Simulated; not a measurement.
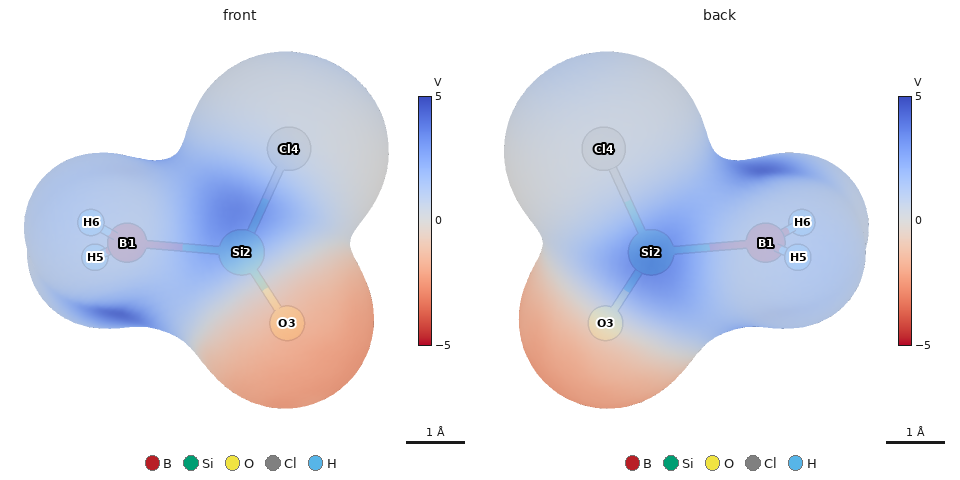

BClH₂OSi (SMILES B[Si](=O)Cl). The electrostatic potential painted on the density surface at 0.004 e/bohr³, seen from the front and from behind; the colour scale runs from red (negative) to blue (positive).

Geometry: PBE0-D4/def2-TZVP.

Computed with an electronic-structure code, RKS PBE0-D4/def2-TZVPP.

```
atom    x (Å)    y (Å)    z (Å)
   B  -0.2965   1.0062  -0.1604
  Si   0.2544  -0.8330   0.3620
   O   0.4632  -1.3577   1.7663
  Cl   0.5011  -1.9291  -1.3367
   H  -1.4521   1.2716  -0.2764
   H   0.5300   1.8419  -0.3548
```

> Where is the surface potential most negative and most positive?

The most negative region (about −2.3 V) lies over O3, the most positive (about +4.1 V) over B1. Cl4 shows a σ-hole: about +0.9 V at the tip opposite its bond, against about +0.3 V on its flanks. O3 is a likely acceptor of a hydrogen bond.

The PBE0-D4/def2-TZVPP run behind this (6 atoms in its input) took 2.2 s (wall time) on 2 threads of Arm Neoverse V2. Command: `dft run in.yaml --threads 2 --pin off --events-out ev --progress --plain --max-ram 4352MiB`. The host was shared with other jobs. The program was a development build.
